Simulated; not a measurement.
## Geometry relaxation of C2H7Al

C2H7Al, computed with RHF/def2-SVP.

The input holds or restrains some coordinates. It belongs to a series of runs on one base structure; here: pulled along the bonds that form and break, towards end A. Figures and captions count atoms from 1; the log counts them from 0 in places.

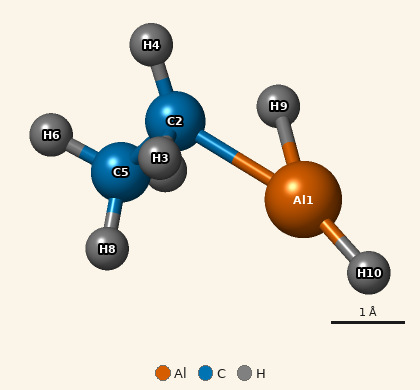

Fig. 1: The starting structure (ball-and-stick view, seen at a tilt; atoms are numbered from 1 in the order of the input). Sticks mark near contacts. Bond lengths as drawn: Al–C 2.17 Å, Al–H 1.56 to 1.76 Å, C–C 1.52 Å and C–H 1.11 Å.

**The input**
```yaml
crystal:
  periodic: [false, false, false]
  atoms:
    - { symbol: Al, position_ang: [0.0, 0.0, 0.0] }
    - { symbol: C, position_ang: [1.4047, 0.0, 1.654] }
    - { symbol: H, position_ang: [0.4051, -0.3092, 2.0245] }
    - { symbol: H, position_ang: [2.1723, -0.7111, 2.0245] }
    - { symbol: C, position_ang: [1.7225, 1.3971, 2.1614] }
    - { symbol: H, position_ang: [2.3207, 1.3257, 3.0936] }
    - { symbol: H, position_ang: [2.3023, 1.9479, 1.3916] }
    - { symbol: H, position_ang: [0.7767, 1.9396, 2.3699] }
    - { symbol: H, position_ang: [1.7519, 0.0, 0.1685] }
    - { symbol: H, position_ang: [-1.351, 0.0, -0.78] }
basis:
  gaussian: { orbitals: def2-SVP }
hamiltonian:
  xc: hf
relax:
  f_tol: 0.15
  max_steps: 25
  restrain:
    - { distance: [1, 8], at: 2.31, k: 30.0 }
    - { distance: [0, 1], at: 1.97, k: 30.0 }
    - { distance: [0, 8], at: 1.56, k: 30.0 }
output:
  orbitals: {}
```

Machine: 1 thread of Arm Neoverse V1, 24 GiB of memory available, shared host.

Command:
```bash
dft run input.yaml --threads 1 --pin off --max-ram 2048MiB --backend cpu --events-out ev --progress --plain --runs-dir out
```

**What the program printed**
```
The last accepted step is kept in [file] (removed where the run ends without a failure and the disk answers)
Engine: dft, aarch64-unknown-linux-gnu
Functional definition: HF
  exchange = exact_x
  correlation = 0
889 factors; integrals over basis functions are off by at most 3.2e-4 eV
mean field evaluation 1: about -8741.3834 eV, gradient 2.9e1 eV
mean field evaluation 2: about -8741.3848 eV, gradient 2.9e1 eV
mean field evaluation 4: about -8744.1289 eV, gradient 3.2e0 eV
mean field evaluation 8: about -8744.2590 eV, gradient 4.4e-1 eV
mean field evaluation 16: about -8744.3031 eV, gradient 1.6e-5 eV
mean field evaluation 32: about -8742.4403 eV, gradient 1.7e0 eV
mean field evaluation 64: about -8742.3284 eV, gradient 3.3e0 eV
mean field evaluation 96: about -8742.7123 eV, gradient 5.5e-1 eV
mean field -8744.30306355 eV, -321.3472104840 hartree, gradient 1.6e-5 eV, S^2 0.000000; 1 other end points of the search recorded, 0 dependent functions left out
the calculation of the forces begins
reference -8744.30306355 eV, -321.3472104840 hartree; 16, 16 occupied and 65, 65 virtual orbitals, 889 factors
relax step   1: F+E_penalty+E_count = -8744.30306355 eV  Δ(F+E_penalty+E_count) = +0.000e0 eV  max|allowed force component| = 4.126e0 eV/Å  E_restraint = 10.43067699 eV  max|allowed force component, restraints' pulls added| = 2.489e1 eV/Å  Δτ_max = 0.0000 Å  (156 SCF iters, accepted)
  distance C 1 - H 8 = 1.5255 Å
  distance Al 0 - C 1 = 2.1700 Å
  distance Al 0 - H 8 = 1.7600 Å
these checks for a lower state are left out or cut short: starts, cluster_reference, orbital_swaps, neighbouring_geometries, increment
889 factors; integrals over basis functions are off by at most 4.1e-4 eV
mean field evaluation 128: about -8745.7620 eV, gradient 1.3e-5 eV
mean field -8745.76204213 eV, -321.4008269580 hartree, gradient 1.3e-5 eV, S^2 0.000000; 0 other end points of the search recorded, 0 dependent functions left out
[... from here on the field's lines of each further geometry are left out, up to the last ...]
relax step   2: F+E_penalty+E_count = -8745.76204213 eV  Δ(F+E_penalty+E_count) = -1.459e0 eV  max|allowed force component| = 3.657e0 eV/Å  E_restraint = 3.91606977 eV  max|allowed force component, restraints' pulls added| = 1.745e1 eV/Å  Δτ_max = 0.1949 Å  (38 SCF iters, accepted)
relax step   3: F+E_penalty+E_count = -8747.08610676 eV  Δ(F+E_penalty+E_count) = -1.324e0 eV  max|allowed force component| = 3.939e0 eV/Å  E_restraint = 0.78854423 eV  max|allowed force component, restraints' pulls added| = 8.565e0 eV/Å  Δτ_max = 0.1949 Å  (32 SCF iters, accepted)
relax step   4: F+E_penalty+E_count = -8748.67051979 eV  Δ(F+E_penalty+E_count) = -1.584e0 eV  max|allowed force component| = 2.438e0 eV/Å  E_restraint = 0.02379775 eV  max|allowed force component, restraints' pulls added| = 2.472e0 eV/Å  Δτ_max = 0.1902 Å  (29 SCF iters, accepted)
relax step   5: F+E_penalty+E_count = -8749.60311965 eV  Δ(F+E_penalty+E_count) = -9.326e-1 eV  max|allowed force component| = 2.088e0 eV/Å  E_restraint = 0.07720632 eV  max|allowed force component, restraints' pulls added| = 8.364e-1 eV/Å  Δτ_max = 0.1952 Å  (28 SCF iters, accepted)
relax step   6: F+E_penalty+E_count = -8749.81474775 eV  Δ(F+E_penalty+E_count) = -2.116e-1 eV  max|allowed force component| = 1.914e0 eV/Å  E_restraint = 0.12817116 eV  max|allowed force component, restraints' pulls added| = 4.183e-1 eV/Å  Δτ_max = 0.1742 Å  (28 SCF iters, accepted)
relax step   7: F+E_penalty+E_count = -8749.81389140 eV  Δ(F+E_penalty+E_count) = +8.564e-4 eV  max|allowed force component| = 1.891e0 eV/Å  E_restraint = 0.10514793 eV  max|allowed force component, restraints' pulls added| = 2.888e-1 eV/Å  Δτ_max = 0.0380 Å  (22 SCF iters, accepted)
relax step   8: F+E_penalty+E_count = -8749.81080866 eV  Δ(F+E_penalty+E_count) = +3.083e-3 eV  max|allowed force component| = 1.828e0 eV/Å  E_restraint = 0.09003135 eV  max|allowed force component, restraints' pulls added| = 2.156e-1 eV/Å  Δτ_max = 0.0967 Å  (23 SCF iters, accepted)
relax step   9: F+E_penalty+E_count = -8749.81023208 eV  Δ(F+E_penalty+E_count) = +5.766e-4 eV  max|allowed force component| = 1.802e0 eV/Å  E_restraint = 0.08716788 eV  max|allowed force component, restraints' pulls added| = 4.227e-1 eV/Å  Δτ_max = 0.1344 Å  (22 SCF iters, accepted)
the calculation of the forces begins
reference -8749.80393086 eV, -321.5493636289 hartree; 16, 16 occupied and 65, 65 virtual orbitals, 889 factors
relax step  10: F+E_penalty+E_count = -8749.80393086 eV  Δ(F+E_penalty+E_count) = +6.301e-3 eV  max|allowed force component| = 1.850e0 eV/Å  E_restraint = 0.07691968 eV  max|allowed force component, restraints' pulls added| = 1.062e-1 eV/Å  Δτ_max = 0.0488 Å  (22 SCF iters, accepted)
  distance C 1 - H 8 = 2.3779 Å
  distance Al 0 - C 1 = 1.9500 Å
  distance Al 0 - H 8 = 1.5493 Å
```

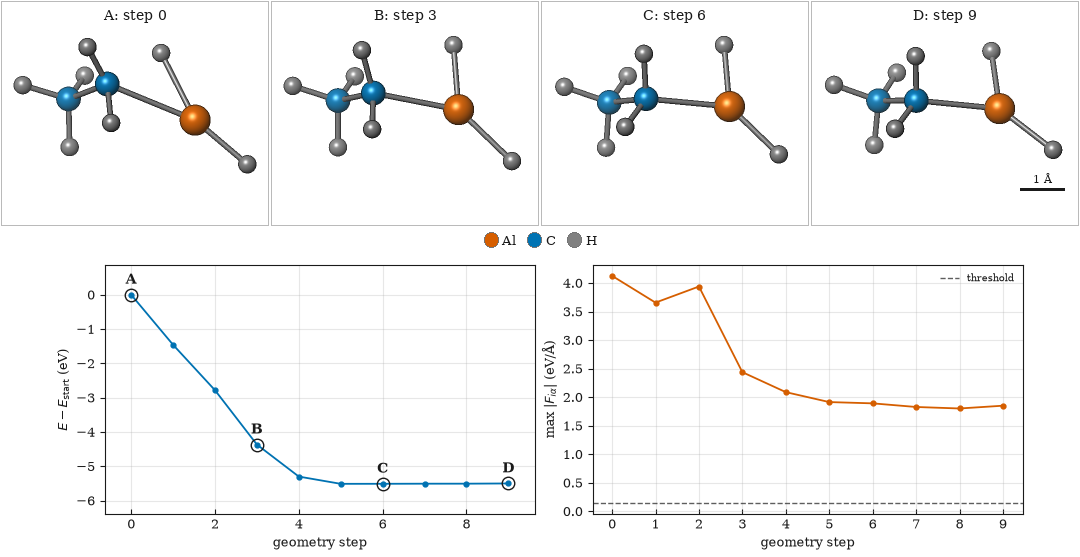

Fig. 2: Frames of the restrained relaxation (ball-and-stick view, seen at a tilt) above the curves, on which the letters mark them (the first geometry is step 0 here and step 1 in the log).

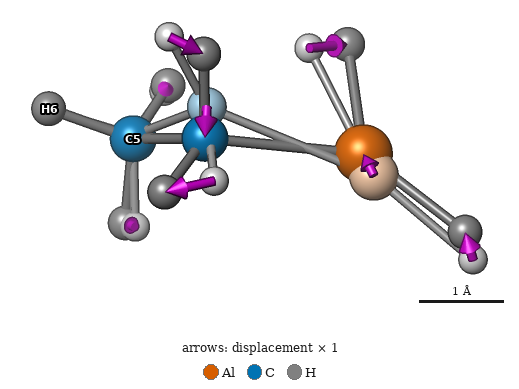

Fig. 3: Start (faint) and end (solid) with the displacements as pink arrows, at true length (ball-and-stick view, seen at a tilt). The two geometries are laid on each other by the best rigid fit. Over 9 geometry steps the energy falls by 5.501 eV. Largest force component: 4.1 eV/Å at the start, 1.9 eV/Å at the end. The largest move after the best rigid fit is that of H9, 0.68 Å. Largest moves by element: H 0.68 Å, C 0.40 Å, Al 0.30 Å. Distances before and after: Al1–C2 2.170 → 1.950 Å, Al1–H9 1.760 → 1.549 Å, C2–C5 1.520 → 1.540 Å, C5–H6 1.110 → 1.093 Å. Among the angles that change: Al1–C2–H3 70.8° → 120.9°, C2–Al1–H9 44.2° → 84.8°, Al1–C2–H4 134.6° → 100.5°. (Atoms are counted from 1 in the order of the input.)

```
889 factors; integrals over basis functions are off by at most 6.7e-4 eV
mean field -8749.80393086 eV, -321.5493636289 hartree, gradient 1.0e-5 eV, S^2 0.000000; 1 other end points of the search recorded, 0 dependent functions left out
the calculation of the forces begins
reference -8749.80393086 eV, -321.5493636289 hartree; 16, 16 occupied and 65, 65 virtual orbitals, 889 factors
Total energy: -8749.80393086 eV, -321.5493636289 hartree
Atom 0 at     0.308931     0.012556     0.014210 Å, force     0.592550    -0.016239     0.433676 eV/Å
Atom 1 at     1.035007     0.013005     1.823991 Å, force    -0.897422    -0.151991     1.425207 eV/Å
Atom 2 at     0.427949    -0.318099     2.675325 Å, force     0.016016    -0.004888    -0.018085 eV/Å
Atom 3 at     1.832807    -0.733214     1.720154 Å, force     0.009660    -0.025275    -0.016698 eV/Å
Atom 4 at     1.671695     1.368781     2.182910 Å, force     0.020165    -0.016560     0.008184 eV/Å
Atom 5 at     2.298778     1.294159     3.075138 Å, force    -0.011808    -0.003195     0.000107 eV/Å
Atom 6 at     2.305787     1.752833     1.379906 Å, force    -0.012953    -0.008742     0.008508 eV/Å
Atom 7 at     0.910331     2.126340     2.391878 Å, force     0.009268    -0.008912    -0.002001 eV/Å
Atom 8 at     1.765589     0.314191    -0.418786 Å, force     0.259888     0.210517    -1.850377 eV/Å
Atom 9 at    -1.051676    -0.240551    -0.736727 Å, force     0.014636     0.025286     0.011480 eV/Å
Dipole moment:    -0.211043    -0.041485    -0.015062 e Å
```

**Trajectory as extended XYZ (Å, eV, eV/Å), 10 frames, from step=1 to step=10**
```
10
Properties=species:S:1:pos:R:3:forces:R:3 step=1 energy=-8744.30306
Al    0.0000    0.0000    0.0000    4.1257  -0.1108  -2.4805
C     1.4047    0.0000    1.6540   -0.7803   0.2172   2.2602
H     0.4051   -0.3092    2.0245    0.3335  -0.4874   1.1395
H     2.1723   -0.7111    2.0245   -0.9142  -0.1164  -0.9489
C     1.7225    1.3971    2.1614   -0.2094   0.0886   0.2208
H     2.3207    1.3257    3.0936   -0.3879   0.4355  -0.5433
H     2.3023    1.9479    1.3916   -0.2498   0.0226   0.4772
H     0.7767    1.9396    2.3699    0.7391   0.0974   0.0059
H     1.7519    0.0000    0.1685   -1.8095  -0.2117  -1.3967
H    -1.3510    0.0000   -0.7800   -0.8472   0.0650   1.2658
10
Properties=species:S:1:pos:R:3:forces:R:3 step=2 energy=-8745.76204
Al    0.1080   -0.0012    0.0097    3.2074   0.0264  -0.8254
C     1.3425    0.0023    1.7659   -1.3743  -0.1304   0.9037
H     0.3792   -0.3248    2.0608   -0.6108  -0.5818   3.1446
H     2.1566   -0.7146    2.0170   -1.0385   0.0113  -1.0963
C     1.7180    1.4039    2.1711   -0.4719  -0.1588   0.3255
H     2.3179    1.3344    3.0911   -0.1338   0.5849  -0.2233
H     2.2982    1.9453    1.3963   -0.1970  -0.1762   0.2990
H     0.7833    1.9468    2.3727    0.4662   0.4173   0.1419
H     1.7462   -0.0030   -0.0263   -0.6208  -0.0023  -3.6567
H    -1.3447    0.0010   -0.7504    0.7736   0.0096   0.9871
10
Properties=species:S:1:pos:R:3:forces:R:3 step=3 energy=-8747.08611
Al    0.1883    0.0008    0.0525    2.2169  -0.0430  -0.6317
C     1.2714   -0.0004    1.8404    0.9324  -0.1680  -1.2640
H     0.3548   -0.3365    2.1381   -2.0089  -0.9260   3.9388
H     2.1352   -0.7122    1.9935   -1.5557   0.2447  -0.8557
C     1.7075    1.3997    2.1763   -0.5073   0.0828   0.6402
H     2.3175    1.3441    3.0894   -0.1266   0.5755  -0.1577
H     2.2940    1.9385    1.3993   -0.3209  -0.5076   0.2446
H     0.7880    1.9569    2.3768    0.3354   0.6266   0.2322
H     1.7625   -0.0013   -0.2204   -0.2839   0.1025  -3.1719
H    -1.3141    0.0004   -0.7379    1.3186   0.0126   1.0252
10
Properties=species:S:1:pos:R:3:forces:R:3 step=4 energy=-8748.67052
Al    0.2789   -0.0066    0.0559    1.3566  -0.0778  -0.5450
C     1.2235   -0.0064    1.8248   -1.5835  -0.4767  -0.1814
H     0.3099   -0.3580    2.2995    0.5408   0.0592   2.1500
H     2.0740   -0.7054    1.9501   -0.9208  -0.1232  -0.5567
C     1.6887    1.3932    2.1879   -0.3857   0.1747   0.3750
H     2.3134    1.3624    3.0863   -0.1159   0.2701   0.0059
H     2.2764    1.9125    1.4079   -0.2319  -0.4068   0.1182
H     0.7976    1.9890    2.3924    0.2039   0.4749   0.1980
H     1.7862    0.0084   -0.4089   -0.1502   0.1071  -2.4379
H    -1.2434    0.0009   -0.6878    1.2865  -0.0016   0.8738
10
Properties=species:S:1:pos:R:3:forces:R:3 step=5 energy=-8749.60312
Al    0.3416   -0.0185    0.0005    0.6835  -0.0229   0.1258
C     1.1520   -0.0100    1.7802   -1.5875  -0.1848   1.8077
H     0.3627   -0.3419    2.4868    0.7011   0.1484   0.3891
H     1.9891   -0.7180    1.8714   -0.3695  -0.0682  -0.4448
C     1.6554    1.3858    2.1940   -0.0712   0.0849  -0.1336
H     2.2916    1.3612    3.0844   -0.1358  -0.0668   0.0019
H     2.2522    1.8752    1.4122   -0.0876  -0.1311   0.0216
H     0.8055    2.0358    2.4117    0.0646   0.1796   0.0660
H     1.8046    0.0216   -0.5078    0.2067   0.0853  -2.0881
H    -1.1495   -0.0011   -0.6253    0.5956  -0.0244   0.2544
10
Properties=species:S:1:pos:R:3:forces:R:3 step=6 energy=-8749.81475
Al    0.3589   -0.0097   -0.0043    0.3970  -0.0214   0.6155
C     1.0878   -0.0107    1.8061   -1.1180  -0.2834   1.7979
H     0.4395   -0.3558    2.6425    0.3847   0.1370  -0.3513
H     1.9256   -0.7257    1.7526   -0.2226   0.1627  -0.0460
C     1.6315    1.3841    2.1801    0.0362  -0.0352  -0.0661
H     2.2697    1.3418    3.0645    0.0133   0.0153   0.0510
H     2.2352    1.8287    1.3815   -0.0251  -0.0357   0.0061
H     0.8181    2.0817    2.4046    0.0389  -0.0251  -0.0201
H     1.8228    0.0631   -0.4756    0.3814   0.1093  -1.9139
H    -1.0837   -0.0075   -0.6439    0.1141  -0.0235  -0.0731
10
Properties=species:S:1:pos:R:3:forces:R:3 step=7 energy=-8749.81389
Al    0.3464   -0.0113    0.0082    0.4437   0.0330   0.5483
C     1.0741   -0.0076    1.8173   -0.9504  -0.1247   1.4766
H     0.4641   -0.3584    2.6614    0.0666   0.0249  -0.0556
H     1.9023   -0.7201    1.7250   -0.0179   0.0280   0.0079
C     1.6348    1.3814    2.1805    0.0192  -0.0208  -0.0395
H     2.2709    1.3418    3.0676    0.0165  -0.0040   0.0153
H     2.2402    1.8099    1.3762    0.0062  -0.0125   0.0016
H     0.8299    2.0897    2.3977    0.0138  -0.0010  -0.0046
H     1.8146    0.0920   -0.4521    0.3605   0.1123  -1.8914
H    -1.0722   -0.0274   -0.6738    0.0419  -0.0352  -0.0585
10
Properties=species:S:1:pos:R:3:forces:R:3 step=8 energy=-8749.81081
Al    0.3241   -0.0019    0.0223    0.5412   0.0191   0.3799
C     1.0545   -0.0028    1.8296   -0.8272  -0.0722   1.3124
H     0.4632   -0.3464    2.6821   -0.0609  -0.0358   0.0756
H     1.8721   -0.7231    1.7169    0.0154  -0.0327   0.0145
C     1.6486    1.3747    2.1795    0.0144   0.0140   0.0083
H     2.2861    1.3264    3.0660    0.0012  -0.0104  -0.0047
H     2.2611    1.7818    1.3701   -0.0071  -0.0184   0.0094
H     0.8617    2.1038    2.3945    0.0147   0.0020  -0.0004
H     1.7949    0.1837   -0.4287    0.2646   0.1491  -1.8279
H    -1.0609   -0.1061   -0.7244    0.0436  -0.0147   0.0328
10
Properties=species:S:1:pos:R:3:forces:R:3 step=9 energy=-8749.81023
Al    0.3168   -0.0106    0.0213    0.6104   0.1821   0.3697
C     1.0391    0.0008    1.8323   -0.8442  -0.1569   1.3225
H     0.4373   -0.3264    2.6861   -0.0151  -0.0359   0.0268
H     1.8421   -0.7384    1.7279    0.0379  -0.0417   0.0238
C     1.6648    1.3661    2.1755    0.0148   0.0106   0.0007
H     2.2944    1.3073    3.0671   -0.0128  -0.0137   0.0019
H     2.2940    1.7489    1.3672   -0.0299  -0.0224   0.0273
H     0.8963    2.1185    2.3787    0.0181  -0.0149  -0.0045
H     1.7757    0.3157   -0.4125    0.1621   0.1319  -1.8015
H    -1.0552   -0.1919   -0.7355    0.0586  -0.0392   0.0335
10
Properties=species:S:1:pos:R:3:forces:R:3 step=10 energy=-8749.80393
Al    0.3089    0.0126    0.0142    0.5926  -0.0162   0.4337
C     1.0350    0.0130    1.8240   -0.8974  -0.1520   1.4252
H     0.4279   -0.3181    2.6753    0.0160  -0.0049  -0.0181
H     1.8328   -0.7332    1.7202    0.0097  -0.0253  -0.0167
C     1.6717    1.3688    2.1829    0.0202  -0.0166   0.0082
H     2.2988    1.2942    3.0751   -0.0118  -0.0032   0.0001
H     2.3058    1.7528    1.3799   -0.0130  -0.0087   0.0085
H     0.9103    2.1263    2.3919    0.0093  -0.0089  -0.0020
H     1.7656    0.3142   -0.4188    0.2599   0.2105  -1.8504
H    -1.0517   -0.2406   -0.7367    0.0146   0.0253   0.0115
```

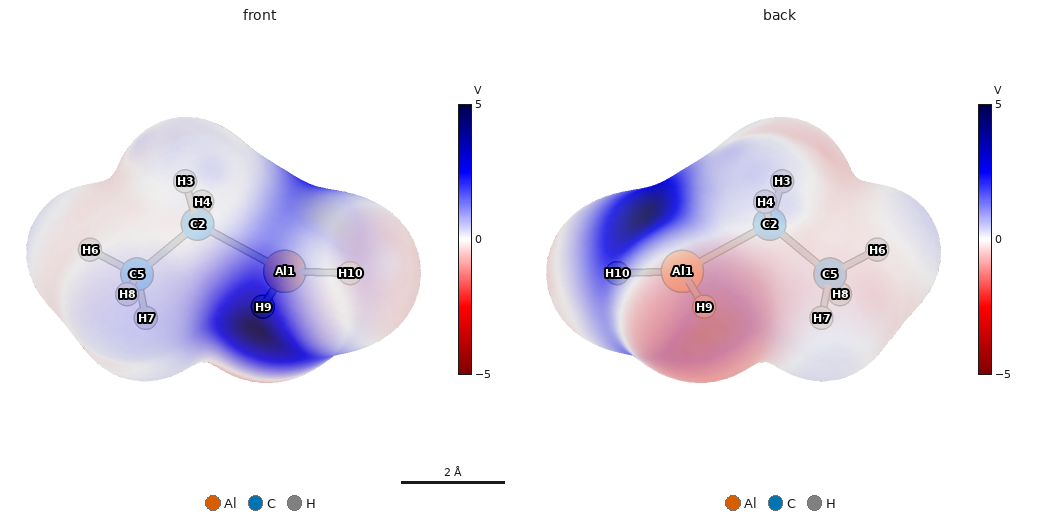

Fig. 4: The molecular electrostatic potential painted on the density surface at 0.002 e/bohr³, seen at a tilt and from behind; the colour scale runs from red (negative) to blue (positive).

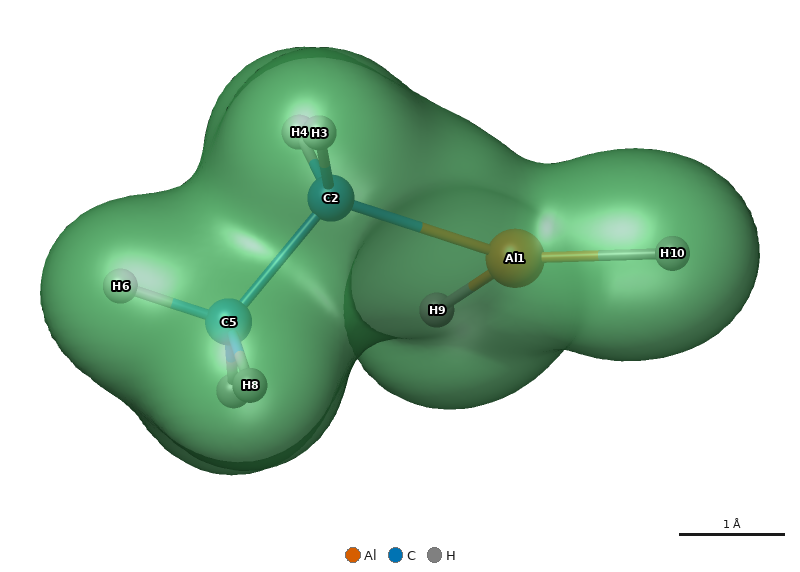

Fig. 5: Isosurface of the electron density at 0.1 e/Å³ (green), seen at a tilt. At this value the surface is in one piece. On the grid the lowest density along these lines, outside the cores, is 1.6 e/Å³ (C–C, 1.54 Å), 0.62 e/Å³ (C–Al, 1.95 Å), 1.9 e/Å³ (C–H, 1.09 Å) and 0.56 e/Å³ (Al–H, 1.55 Å).

**Summary**

| quantity | value |
| --- | --- |
| outcome | converged under the restraints of the input |
| total energy | −8749.8039 eV |
| mean-field energy | −8749.8039 eV |
| largest force (length of the vector) at the end, held atoms and coordinates included | 1.880 eV/Å |
| wall time | 14 s |
| peak memory | 0.14 GiB |
